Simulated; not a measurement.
## Run report: LaTiO3, geometry relaxation (part 1 of 3)

System: LaTiO3 (Pm-3m, 5 atoms in the cell).
Method: DFT PBE+U, scalar-relativistic, plane waves, PAW, Ueff = 3 eV on Ti d, spin-polarised.

The structure was built on a prototype by a generator; it need not be a known phase. Figures and captions count atoms from 1; the log counts them from 0 in places.

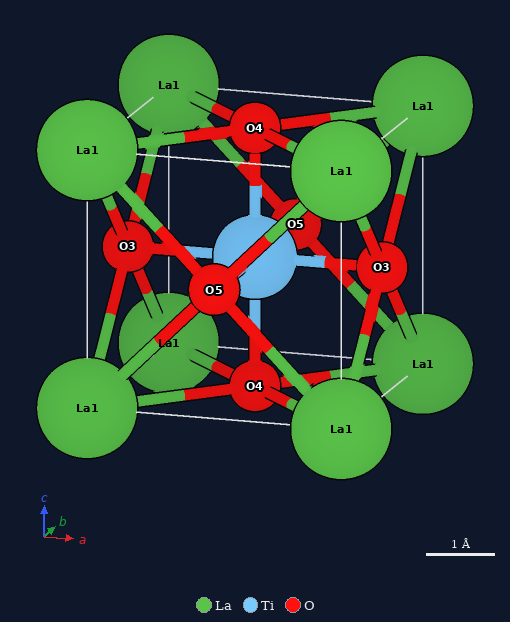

*The structure as given in the input (ball-and-stick view of the cell of the calculation, seen slightly off an axis; atoms are numbered from 1 in the order of the input). An atom can appear more than once, as a periodic image.*

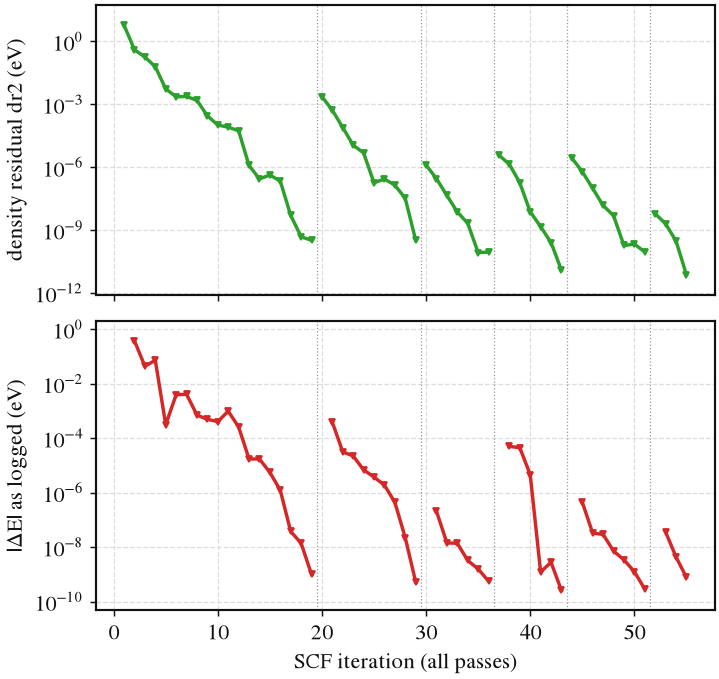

*Convergence of the self-consistent field: density residual dr2 and size of the energy change against the SCF iteration. The dotted lines part the SCF passes of the relaxation: geometry steps, rejected trials and re-solves on a re-selected basis.*

The 6 passes take 4 to 19 iterations each, 55 in all.

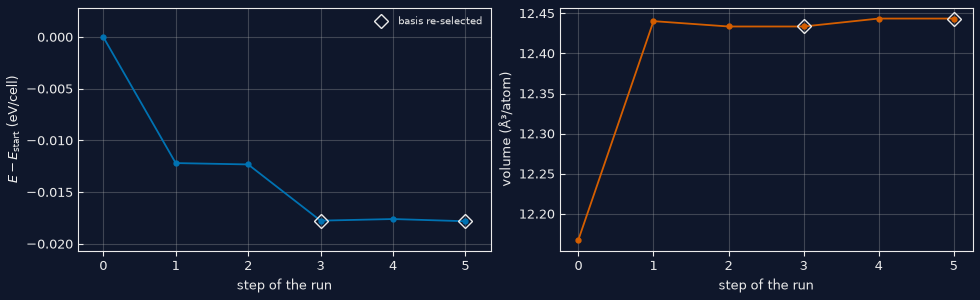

*Progress of the relaxation, step by step (the first geometry is step 0 here and step 1 in the log).*

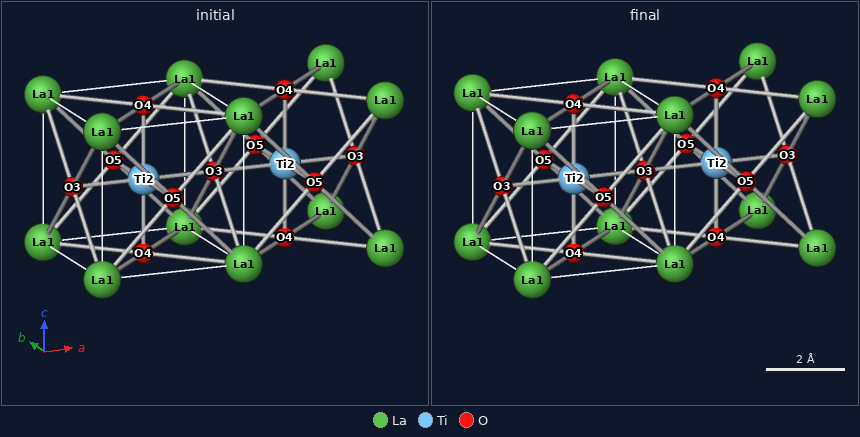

*Before (left) and after (right) the relaxation, at one scale (ball-and-stick view of the cell of the calculation, repeated 2 × 1 × 1, seen slightly off an axis).*

The energy falls by 17.6 meV per cell of the calculation in 3 geometry steps. All forces vanish by symmetry, so only the cell relaxes. The pressure goes from 4.22 to 0.01 GPa. 1 further SCF at an unchanged geometry re-selected the plane-wave basis for the new cell. The atoms keep their places relative to the cell (all moves are under 0.005 Å). Cell: a = b = c 3.933 → 3.963 Å (+0.7 %). Volume +2.3 %. Among the contacts that change: La1–O3 2.781 → 2.802 Å, Ti2–O3 1.967 → 1.981 Å. The space group stays Pm-3m (No. 221). The energy change given includes the shifts at the re-selections in mid-walk, which come without any move. A last SCF at the same geometry on a re-selected plane-wave basis shifts the energy by −0.2 meV per cell of the calculation. (Atoms are counted from 1 in the order of the input.)

These pictures come from the run below.

## The input
```yaml
crystal:
  lattice:
    - [3.93302797, 0.0, 0.0]
    - [0.0, 3.93302797, 0.0]
    - [0.0, 0.0, 3.93302797]
  atoms:
    - { symbol: La, position: [0.0, 0.0, 0.0] }
    - { symbol: Ti, position: [0.5, 0.5, 0.5], spin: 0.36 }
    - { symbol: O, position: [0.0, 0.5, 0.5] }
    - { symbol: O, position: [0.5, 0.5, 0.0] }
    - { symbol: O, position: [0.5, 0.0, 0.5] }
basis:
  ecutwfc: 420
kpoints:
  mp_grid: { grid: [8, 8, 8] }
hamiltonian:
  xc: pbe
  hubbard: { sites: [{ species: Ti, l: d, u_eff: 3.0 }] }
scf:
  occupations: { method: gaussian, width: 0.05 }
  lower_state_search: "off"
output:
  forces: true
  stress: true
  eigenvalues: true
  populations: true
magnetization:
  spin_polarized: true
relax:
  adjacent_minimum: "off"
  f_tol: 0.005
  max_steps: 80
  cell: { stress_tol: 0.05 }
```

Run as:
```bash
dft run input.yaml --threads 8 --pin off --max-ram 14336MiB --backend cpu --events-out ev --progress --plain --runs-dir out
```

## Output
```
La: projections on atomic orbitals take those of the free atom [Kr 4d10] 4f0 5s2 5p6 5d1 6s2, of charge +0.00 (hamiltonian.pseudopotentials.projection_atoms); the dataset's partial waves leave at most 1.9e-5 of an orbital's norm unspanned inside its sphere
Ti: projections on atomic orbitals take those of the free atom [Ne] 3s2 3p6 3d2 4s2, of charge +0.00 (hamiltonian.pseudopotentials.projection_atoms); the dataset's partial waves leave at most 4.1e-7 of an orbital's norm unspanned inside its sphere
O: projections on atomic orbitals take those of the free atom [He] 2s2 2p4, of charge +0.00 (hamiltonian.pseudopotentials.projection_atoms); the dataset's partial waves leave at most 1.9e-8 of an orbital's norm unspanned inside its sphere
Engine: dft, aarch64-unknown-linux-gnu
Pseudopotentials: kind: paw
Pseudopotential: La, paw, valence charge 11, recommended cutoff 420 eV (normal), La.paw
Pseudopotential: Ti, paw, valence charge 12, recommended cutoff 420 eV (normal), Ti.paw
Pseudopotential: O, paw, valence charge 6, recommended cutoff 420 eV (normal), O.paw
Functional definition: PBE
  parameter kappa = 0.804
  parameter beta = 0.06672455060314922
  exchange = pbe_x(kappa = kappa, mu = beta*pi^2/3)
  correlation = pbe_c(beta = beta)
Crystal: 5 atoms, lattice volume = 60.839 Å³
Basis set: ecut = 420 eV, 1213 PW (Γ), exchange–correlation on 54×54×54 points (8 copies of the dense FFT grid, shifted against one another)
Bands: 26, of which v1, the nominal top of the filled ones, is band 21 counted from 1 (20 counted from 0)
Symmetry: 48 space group operations
Space group: Pm-3m (ITA 221), of the structure as read, at distance tolerance 3.9e-5 Å
Magnetic group: BNS 221.92 (UNI 1594), of the structure as read, at distance tolerance 3.9e-5 Å
k-points: 35 of 512
Non-local potential: La, projectors of the file, l = 0: 3, l = 1: 2, l = 2: 2, l = 3: 3
Non-local potential: Ti, projectors of the file, l = 0: 3, l = 1: 2, l = 2: 3, l = 3: 1
Non-local potential: O, projectors of the file, l = 0: 2, l = 1: 2, l = 2: 1
PAW form: soft (Blöchl's): semilocal exchange-correlation on the pseudo side does not see the compensation charge
PAW one-centre angular grid: La, 590 points (default); XC on 64 Gauss nodes
PAW one-centre angular grid: Ti, 590 points (default); XC on 64 Gauss nodes
PAW one-centre angular grid: O, 110 points (default); XC on 64 Gauss nodes
Initial density: superposition of atomic densities (chi_scale 0.1, normalization cell, long waves kept (reshape's long-wave potential 0.00 eV rms))
Starting moments: Σ|m| = 0.36 μB on 1 of 5 sites
Initial wavefunctions: pseudopotential atomic-orbital guess
Functional: x = pbe(κ = 0.804, μ = 0.2195149727645171), c = pbe(β = 0.06672455060314922)
SCF iter   1: F=—  HF=-10457.947863 eV  |F-HF|=—  |Δ(HF+E_count)|=         —  Δρ=4.85e-2 (↑4.85e-2 ↓3.71e-2)  dr2=5.98e0  dr2_m=5.04e-2  M=0.219 μB ∫|m|=0.297 μB  β_m=0.30  ethr=3.10e-3  ⟨swp⟩=4.2  Hψ=7156  notcnv=0
preconditioner: auto → Kerker (q_TF=auto, 2.555 Å⁻¹)  [metal: Δε(μ)=0.021 eV  Ē_g=10.625 eV  σ=0.050 eV  W_gap=0.23  n_scr=18 (ndim 8)  ℏωp=26.5 eV  f_vac=0.000  D(μ)=16.75/eV (n_scr^D=364)]
spin=Collinear: Kerker preconditioning applied to the charge; magnetization (m = ρ↑ − ρ↓) channel mixes plain (no charge-response kernel on spin).
SCF iter   2: F=—  HF=-10457.574113 eV  |F-HF|=—  |Δ(HF+E_count)|=   3.74e-1  Δρ=1.81e-2 (↑1.50e-2 ↓1.81e-2)  dr2=4.01e-1  dr2_m=9.87e-3  M=0.204 μB ∫|m|=0.266 μB  β_m=0.30  ethr=3.10e-3  ⟨swp⟩=3.2  Hψ=4006  notcnv=0  defer=3
SCF iter   3: F=—  HF=-10457.618045 eV  |F-HF|=—  |Δ(HF+E_count)|=   4.39e-2  Δρ=1.29e-2 (↑1.12e-2 ↓1.29e-2)  dr2=1.81e-1  dr2_m=7.88e-3  M=0.183 μB ∫|m|=0.243 μB  β_m=0.30  ethr=9.77e-4  ⟨swp⟩=2.9  Hψ=2613  notcnv=0  defer=8
SCF iter   4: F=—  HF=-10457.690304 eV  |F-HF|=—  |Δ(HF+E_count)|=   7.23e-2  Δρ=7.09e-3 (↑7.09e-3 ↓3.87e-3)  dr2=6.22e-2  dr2_m=6.08e-3  M=0.174 μB ∫|m|=0.231 μB  β_m=0.30  ethr=4.41e-4  ⟨swp⟩=3.6  Hψ=3402  notcnv=0  defer=19
SCF iter   5: F=—  HF=-10457.690616 eV  |F-HF|=—  |Δ(HF+E_count)|=   3.12e-4  Δρ=3.27e-3 (↑2.42e-3 ↓3.27e-3)  dr2=5.45e-3  dr2_m=3.23e-3  M=0.165 μB ∫|m|=0.218 μB  β_m=0.30  ethr=1.52e-4  ⟨swp⟩=2.8  Hψ=3376  notcnv=0  defer=64
SCF iter   6: F=—  HF=-10457.694568 eV  |F-HF|=—  |Δ(HF+E_count)|=   3.95e-3  Δρ=2.51e-3 (↑2.20e-3 ↓2.51e-3)  dr2=2.30e-3  dr2_m=2.37e-3  M=0.153 μB ∫|m|=0.205 μB  β_m=0.30  ethr=1.33e-5  ⟨swp⟩=1.9  Hψ=2260  notcnv=0  defer=64
SCF iter   7: F=—  HF=-10457.698676 eV  |F-HF|=—  |Δ(HF+E_count)|=   4.11e-3  Δρ=2.62e-3 (↑2.62e-3 ↓1.39e-3)  dr2=2.37e-3  dr2_m=1.88e-3  M=0.142 μB ∫|m|=0.191 μB  β_m=0.30  ethr=5.61e-6  ⟨swp⟩=2.4  Hψ=3280  notcnv=0  defer=66
SCF iter   8: F=—  HF=-10457.699381 eV  |F-HF|=—  |Δ(HF+E_count)|=   7.05e-4  Δρ=2.06e-3 (↑1.10e-3 ↓2.06e-3)  dr2=1.55e-3  dr2_m=1.31e-3  M=0.134 μB ∫|m|=0.181 μB  β_m=0.30  ethr=5.61e-6  ⟨swp⟩=2.7  Hψ=3589  notcnv=0  defer=66
SCF iter   9: F=—  HF=-10457.699873 eV  |F-HF|=—  |Δ(HF+E_count)|=   4.92e-4  Δρ=1.55e-3 (↑1.19e-3 ↓1.55e-3)  dr2=2.84e-4  dr2_m=1.03e-3  M=0.125 μB ∫|m|=0.170 μB  β_m=0.30  ethr=3.79e-6  ⟨swp⟩=1.7  Hψ=2148  notcnv=0  defer=65
Mixer restart at iter 9: flushing history
spin-set hold released at iteration 9 (site moments contracting): the magnetisation degrees of freedom join the quasi-Newton model from the next iteration; the mixer history was flushed
SCF iter  10: F=—  HF=-10457.700277 eV  |F-HF|=—  |Δ(HF+E_count)|=   4.05e-4  Δρ=1.29e-3 (↑1.12e-3 ↓1.29e-3)  dr2=1.03e-4  dr2_m=8.01e-4  M=0.118 μB ∫|m|=0.161 μB  β_m=0.48  ethr=6.94e-7  ⟨swp⟩=1.7  Hψ=2074  notcnv=0  defer=65
SCF iter  11: F=—  HF=-10457.701256 eV  |F-HF|=—  |Δ(HF+E_count)|=   9.79e-4  Δρ=6.55e-4 (↑3.95e-4 ↓6.55e-4)  dr2=8.13e-5  dr2_m=1.50e-4  M=0.102 μB ∫|m|=0.133 μB  β_m=0.64  ethr=2.51e-7  ⟨swp⟩=2.7  Hψ=3241  notcnv=0  defer=65
SCF iter  12: F=—  HF=-10457.701515 eV  |F-HF|=—  |Δ(HF+E_count)|=   2.59e-4  Δρ=2.53e-4 (↑2.53e-4 ↓1.54e-4)  dr2=5.50e-5  dr2_m=1.65e-5  M=0.090 μB ∫|m|=0.111 μB  β_m=0.82  ethr=1.98e-7  ⟨swp⟩=2.6  Hψ=3465  notcnv=0  defer=69
SCF iter  13: F=—  HF=-10457.701532 eV  |F-HF|=—  |Δ(HF+E_count)|=   1.73e-5  Δρ=1.25e-4 (↑8.85e-5 ↓1.25e-4)  dr2=1.21e-6  dr2_m=6.20e-6  M=0.089 μB ∫|m|=0.109 μB  β_m=0.86  ethr=1.34e-7  ⟨swp⟩=2.1  Hψ=2793  notcnv=0  defer=69
SCF iter  14: F=—  HF=-10457.701549 eV  |F-HF|=—  |Δ(HF+E_count)|=   1.71e-5  Δρ=5.26e-5 (↑5.25e-5 ↓5.26e-5)  dr2=2.79e-7  dr2_m=1.49e-6  M=0.084 μB ∫|m|=0.102 μB  β_m=0.93  ethr=2.96e-9  ⟨swp⟩=3.0  Hψ=3576  notcnv=0  defer=69
SCF iter  15: F=—  HF=-10457.701555 eV  |F-HF|=—  |Δ(HF+E_count)|=   5.54e-6  Δρ=2.31e-5 (↑2.31e-5 ↓1.92e-5)  dr2=4.24e-7  dr2_m=2.15e-7  M=0.081 μB ∫|m|=0.097 μB  β_m=0.96  ethr=2.44e-10  ⟨swp⟩=9.5  Hψ=10057  notcnv=0
SCF iter  16: F=—  HF=-10457.701556 eV  |F-HF|=—  |Δ(HF+E_count)|=   1.23e-6  Δρ=1.23e-5 (↑9.57e-6 ↓1.23e-5)  dr2=2.19e-7  dr2_m=6.09e-9  M=0.077 μB ∫|m|=0.093 μB  β_m=0.80  ethr=6.80e-10  ⟨swp⟩=2.9  Hψ=3466  notcnv=0
iter 17 did not close the SCF: its close was put off for a magnetic moment that had not settled (scf_convergence_deferred on its scf_iter line)
SCF iter  17: F=-10457.701556 eV  HF=-10457.701556 eV  |F-HF|=1.90e-9  |Δ(HF+E_count)|=   3.76e-8  Δρ=3.47e-6 (↑1.72e-6 ↓3.47e-6)  dr2=5.10e-9  dr2_m=3.31e-9  M=0.077 μB ∫|m|=0.093 μB  β_m=0.86  ethr=2.44e-10  ⟨swp⟩=3.7  Hψ=7353  notcnv=0
iter 18 did not close the SCF: its close was put off for a magnetic moment that had not settled (scf_convergence_deferred on its scf_iter line)
SCF iter  18: F=-10457.701556 eV  HF=-10457.701556 eV  |F-HF|=8.55e-11  |Δ(HF+E_count)|=   1.39e-8  Δρ=8.80e-7 (↑8.80e-7 ↓5.26e-7)  dr2=4.83e-10  dr2_m=2.05e-10  M=0.078 μB ∫|m|=0.093 μB  β_m=0.93  ethr=1.24e-11  ⟨swp⟩=1.6  Hψ=5451  notcnv=0
SCF iter  19: F=-10457.701556 eV  HF=-10457.701556 eV  |F-HF|=2.56e-10  |Δ(HF+E_count)|=  9.95e-10  Δρ=3.57e-7 (↑3.57e-7 ↓2.66e-7)  dr2=3.25e-10  dr2_m=5.17e-12  M=0.078 μB ∫|m|=0.093 μB  ethr=1.18e-12  ⟨swp⟩=1.0  Hψ=5444  notcnv=0
SCF 1 converged in 19 iterations: F = -10457.701556 eV  dr2 = 3.25e-10
  greatest PAW one-centre occupation: 0.999 electrons in one spin orbital (limit 2), on the Ti atom at site 1 (counted from 0), in its partial waves of l = 0
relax step   1: F+E_penalty+E_count = -10457.70155615 eV  Δ(F+E_penalty+E_count) = +0.000e0 eV  max|allowed force component| = 2.658e-29 eV/Å  Δτ_max = 0.0000 Å  P = +4.217 GPa  Ω = 60.839 Å³  (19 SCF iters, dr2 threshold 1.00e-7 eV, accepted)
Crystal: 5 atoms, lattice volume = 62.201 Å³
Initial density: handed on by an earlier stage of this run
Starting moments: Σ|m| = 0.36 μB on 1 of 5 sites; this step starts from the density that it was given
Initial wavefunctions: those handed on with the density
iter 1 solved again at ethr=5.81e-6 eV; its pass at ethr=3.10e-3 eV (dr2=2.38e-3 eV) is discarded
SCF iter   1: F=—  HF=-10457.714127 eV  |F-HF|=—  |Δ(HF+E_count)|=         —  Δρ=1.20e-3 (↑1.16e-3 ↓1.20e-3)  dr2=2.35e-3  dr2_m=2.15e-5  M=0.079 μB ∫|m|=0.094 μB  β_m=0.30  ethr=5.81e-6  ⟨swp⟩=2.1  Hψ=12830  notcnv=0
preconditioner: auto → Kerker (q_TF=auto, 2.545 Å⁻¹)  [metal: Δε(μ)=0.035 eV  Ē_g=11.455 eV  σ=0.050 eV  W_gap=0.37  n_scr=18 (ndim 8)  ℏωp=26.2 eV  f_vac=0.000  D(μ)=2.11/eV (n_scr^D=18)]
spin=Collinear: Kerker preconditioning applied to the charge; magnetization (m = ρ↑ − ρ↓) channel mixes plain (no charge-response kernel on spin).
SCF iter   2: F=—  HF=-10457.713743 eV  |F-HF|=—  |Δ(HF+E_count)|=   3.84e-4  Δρ=6.18e-4 (↑5.56e-4 ↓6.18e-4)  dr2=5.24e-4  dr2_m=1.42e-5  M=0.080 μB ∫|m|=0.095 μB  β_m=0.43  ethr=5.73e-6  ⟨swp⟩=2.1  Hψ=2419  notcnv=0
SCF iter   3: F=—  HF=-10457.713712 eV  |F-HF|=—  |Δ(HF+E_count)|=   3.13e-5  Δρ=2.57e-4 (↑2.18e-4 ↓2.57e-4)  dr2=7.85e-5  dr2_m=6.71e-6  M=0.082 μB ∫|m|=0.097 μB  β_m=0.66  ethr=1.28e-6  ⟨swp⟩=2.0  Hψ=2543  notcnv=0
SCF iter   4: F=—  HF=-10457.713734 eV  |F-HF|=—  |Δ(HF+E_count)|=   2.23e-5  Δρ=1.10e-4 (↑6.78e-5 ↓1.10e-4)  dr2=1.13e-5  dr2_m=2.15e-6  M=0.084 μB ∫|m|=0.100 μB  β_m=0.73  ethr=1.92e-7  ⟨swp⟩=2.3  Hψ=2821  notcnv=0
SCF iter   5: F=—  HF=-10457.713741 eV  |F-HF|=—  |Δ(HF+E_count)|=   6.86e-6  Δρ=8.56e-5 (↑8.56e-5 ↓3.28e-5)  dr2=4.83e-6  dr2_m=1.50e-6  M=0.086 μB ∫|m|=0.103 μB  β_m=0.87  ethr=2.75e-8  ⟨swp⟩=2.7  Hψ=3106  notcnv=0
SCF iter   6: F=—  HF=-10457.713744 eV  |F-HF|=—  |Δ(HF+E_count)|=   3.73e-6  Δρ=3.81e-5 (↑3.81e-5 ↓3.18e-5)  dr2=1.81e-7  dr2_m=6.54e-7  M=0.088 μB ∫|m|=0.105 μB  β_m=0.93  ethr=1.22e-9  ⟨swp⟩=4.4  Hψ=8764  notcnv=0
iter 7 did not close the SCF: its close was put off for a magnetic moment that had not settled (scf_convergence_deferred on its scf_iter line)
SCF iter   7: F=-10457.713746 eV  HF=-10457.713746 eV  |F-HF|=6.71e-8  |Δ(HF+E_count)|=   1.89e-6  Δρ=2.29e-5 (↑8.78e-6 ↓2.29e-5)  dr2=2.74e-7  dr2_m=1.15e-7  M=0.090 μB ∫|m|=0.108 μB  β_m=0.97  ethr=4.41e-10  ⟨swp⟩=6.3  Hψ=8068  notcnv=0
iter 8 did not close the SCF: its close was put off for a magnetic moment that had not settled (scf_convergence_deferred on its scf_iter line)
SCF iter   8: F=-10457.713747 eV  HF=-10457.713747 eV  |F-HF|=8.91e-8  |Δ(HF+E_count)|=   4.44e-7  Δρ=9.39e-6 (↑9.39e-6 ↓3.33e-6)  dr2=1.40e-7  dr2_m=8.71e-9  M=0.091 μB ∫|m|=0.110 μB  β_m=0.98  ethr=4.41e-10  ⟨swp⟩=2.4  Hψ=6664  notcnv=0
iter 9 did not close the SCF: its close was put off for a magnetic moment that had not settled (scf_convergence_deferred on its scf_iter line)
SCF iter   9: F=-10457.713747 eV  HF=-10457.713747 eV  |F-HF|=2.49e-8  |Δ(HF+E_count)|=   2.23e-8  Δρ=3.56e-6 (↑3.56e-6 ↓1.96e-6)  dr2=3.28e-8  dr2_m=5.16e-10  M=0.091 μB ∫|m|=0.110 μB  β_m=0.99  ethr=3.42e-10  ⟨swp⟩=2.0  Hψ=5369  notcnv=0
SCF iter  10: F=-10457.713747 eV  HF=-10457.713747 eV  |F-HF|=3.46e-11  |Δ(HF+E_count)|=  5.28e-10  Δρ=3.38e-7 (↑3.38e-7 ↓2.87e-7)  dr2=3.34e-10  dr2_m=1.28e-11  M=0.091 μB ∫|m|=0.110 μB  ethr=7.99e-11  ⟨swp⟩=1.4  Hψ=4678  notcnv=0
SCF 2 converged in 10 iterations: F = -10457.713747 eV  dr2 = 3.34e-10
relax step   2: F+E_penalty+E_count = -10457.71374685 eV  Δ(F+E_penalty+E_count) = -1.219e-2 eV  max|allowed force component| = 7.126e-30 eV/Å  Δτ_max = 0.0000 Å  P = -0.104 GPa  Ω = 62.201 Å³  energy of the carried Pulay correction = -4.960e-3 eV  (10 SCF iters, dr2 threshold 5.00e-7 eV, accepted)
Crystal: 5 atoms, lattice volume = 62.168 Å³
iter 1 solved again at ethr=3.73e-9 eV; its pass at ethr=3.10e-3 eV (dr2=1.53e-6 eV) is discarded
```

Time and hardware: the PBE+U cell relaxation behind this (5 atoms in its input) took 11 s of wall time on 8 threads of Arm Neoverse V1, with a peak memory of 0.62 GiB. The host was shared, and the program was a development build.
